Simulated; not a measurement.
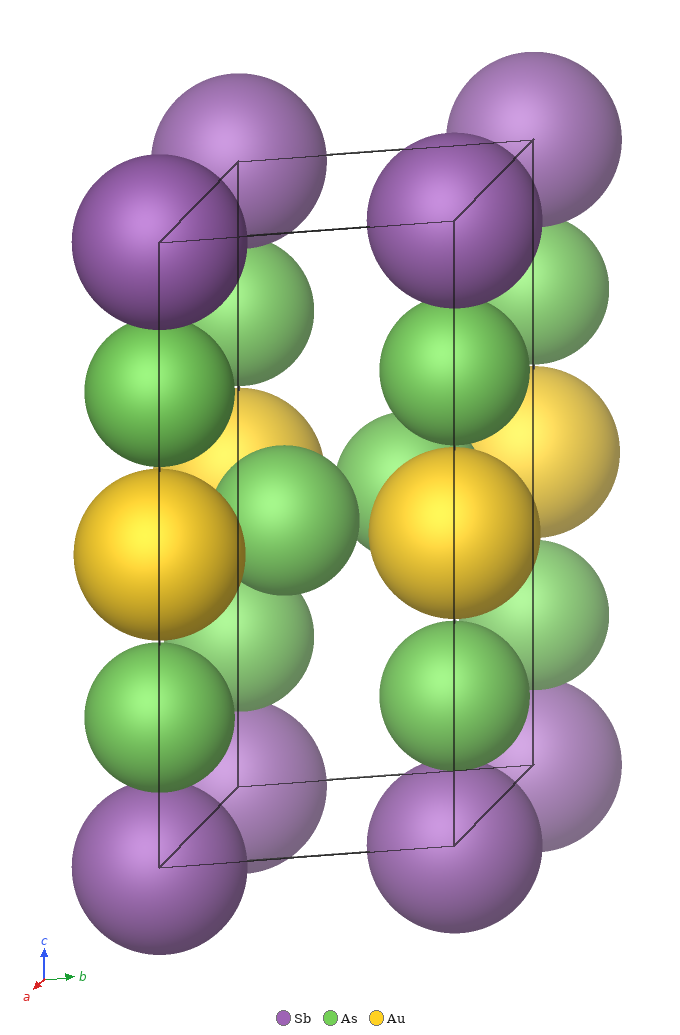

The figure gives a space-filling picture of the atoms, viewed slightly off an axis. The wireframe shows the conventional unit cell. Cell: a = 4.83 Å, b = 4.83 Å, c = 10.28 Å, α = 90.00°, β = 90.00°, γ = 120.00°.

Origin of the cell: a random cell made by a generator, so it need not be a real form of the compound. Earlier steps of the study, as a rule a relaxation of our own, may have changed the cell and positions, so they can lie some per cent off the listed ones. It went into a calculation with the program.

Q: Describe the crystal.

A: The stoichiometry is SbAs4Au. Its lattice is primitive hexagonal, its space group P6/mmm (No. 191). Counting shared atoms by their share gives 1 Sb, 4 As, 1 Au, or 6 atoms. Each Sb is bonded to two As in a linear arrangement at about 2.5 Å. Each Au has eight As at about 2.7 to 2.8 Å.

Setup: unnamed code, DFT PBE, scalar-relativistic, plane waves, PAW; wavefunction cutoff 420 eV, a 12×12×4 mesh of k-points, Gaussian smearing of 0.1 eV, no spin polarisation.

Q: Classify it as metallic or gapped, with the value.

A: A metal: bands cross the Fermi level.

Q: List the Bader charges.

A: Sb +0.23 e; As -0.09 to +0.10 e; Au -0.26 e.

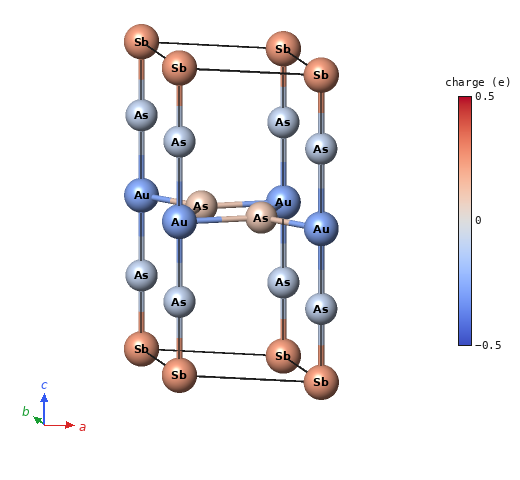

The atoms coloured by those charges. The run's cell of 6 atoms is drawn.

Q: Do the forces and the stress vanish for this geometry?

A: Yes. All forces vanish to within 0.01 eV/Å. The pressure is 0.0 GPa, close to zero.

The PBE single point behind this (6 atoms in its input) took 2 min (wall time) on one thread of Intel Xeon at 2.6 GHz (Ice Lake), with a peak memory of 1.2 GiB. The command was `dft run input.yaml --threads 1 --pin off --max-ram 2560MiB --backend cpu --events-out ev --progress --plain --runs-dir out`. The host was shared, so the time is rough. The program was a development build.
